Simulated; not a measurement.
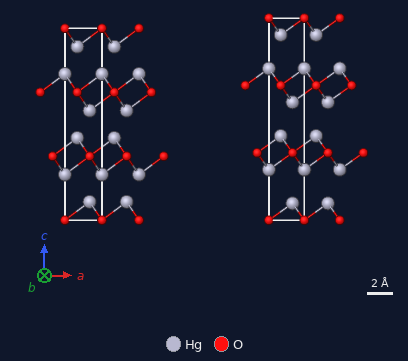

Two geometries of solid Hg2O (a generated structure, set up in R-3m) (coarse preliminary run), drawn at one scale. One is the start of a relaxation, the other its converged end. The picture is a ball-and-stick view of the conventional cell (3 times the calculation's cell), repeated 2 × 1 × 1 with one cell outlined, seen along the b axis. Lengths and directions refer to the drawn axes.

Computed with an electronic-structure code, DFT PBE, scalar-relativistic, plane waves, PAW. Set-up: plane-wave cutoff 420 eV; k-point mesh 6 × 6 × 6; occupations gaussian; smearing width 0.1 eV; no spin polarisation; cell and atoms relaxed; force threshold 0.04 eV/Å; at most 70 steps.

> Which geometry has the lower energy?

The left one is the relaxed one. The largest moves relative to the cell, 0.19 Å, are those of Hg atoms. O stays in place. The volume changes by +3.8 %, with a = b 3.309 → 3.461 Å (+4.6 %), c 16.358 → 15.522 Å (−5.1 %). Near-neighbour distances that change, for instance: Hg–O 2.347 → 2.488 Å. The space group stays R-3m (No. 166). Over 4 accepted moves (6 points after the start) the energy falls by 167 meV per atom. The largest force component goes from 2.2 to 0.0086 eV/Å. The pressure goes from 10.88 to 0.13 GPa. The SCF was repeated twice at an unchanged geometry on a basis and grid sized afresh for the cell, which shifted the energy by 2.2 meV per atom at most.

The PBE cell relaxation behind this (3 atoms in its input) took 16 s (wall time) on one thread of Arm Neoverse V1, with a peak memory of 0.34 GiB. The command was `dft run input.yaml --threads 1 --pin off --max-ram 2048MiB --backend cpu --events-out ev --progress --plain --runs-dir out`. The host was shared with other jobs. The program was a development build.
